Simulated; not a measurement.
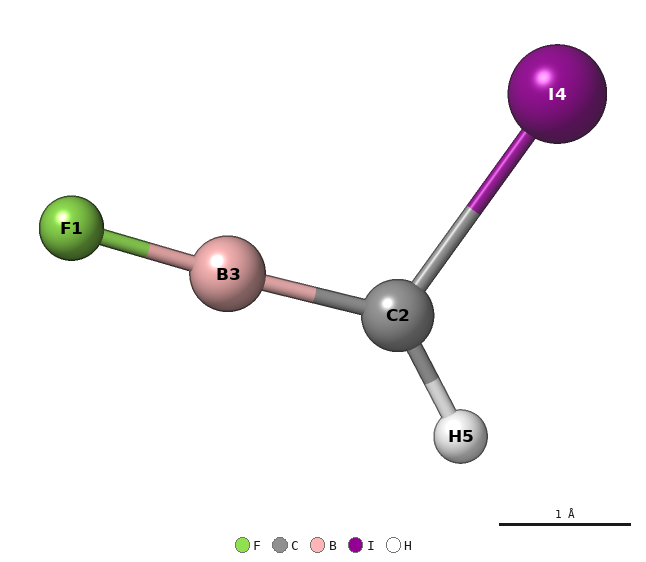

Atoms carry their numbers in the input. The geometry was computed by an optimisation with PBE0-D4/def2-TZVP. No frequency run is at hand to confirm it as a minimum.

Q: What is the geometry at B3?

A: B3 has 2 neighbours (F1 at 1.28, C2 at 1.38 Å); the arrangement is linear.

Q: What is the geometry at C2?

A: C2 has 3 neighbours (B3 at 1.38, I4 at 2.10, H5 at 1.08 Å); the arrangement is trigonal planar.

The PBE0-D4/def2-TZVP run behind this (5 atoms in its input) needed 27 s (wall time) on 2 threads of Arm Neoverse V2. The host was shared with other jobs. The program was a development build.
